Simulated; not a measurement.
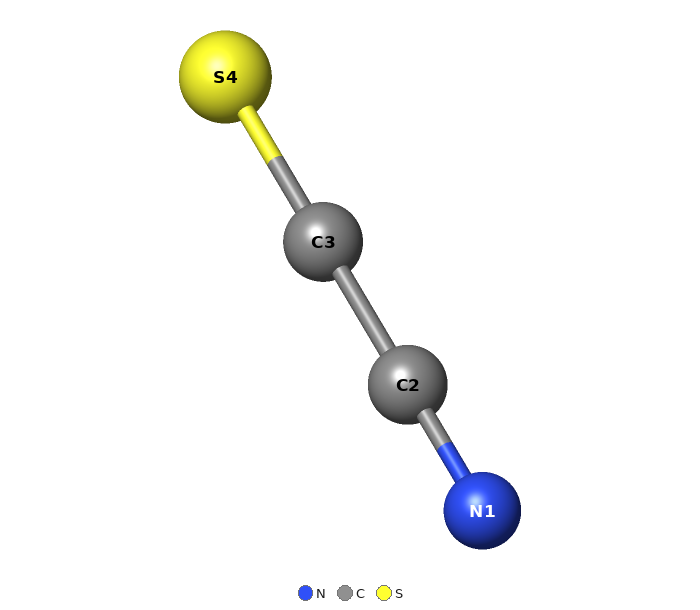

State: neutral, doublet. The computed structure is the end point of a PBE0-D4/def2-TZVP optimisation. No frequency run is at hand to confirm it as a minimum.

Estimate the angles N1–C2–C3, C2–C3–S4.

```
   angle  degrees
N1–C2–C3    180.0
C2–C3–S4    180.0
```

Timing: the PBE0-D4/def2-TZVP run behind this (4 atoms in its input) took 1.9 min of wall time on 2 threads of Arm Neoverse V2. The host was shared, and the program was a development build.
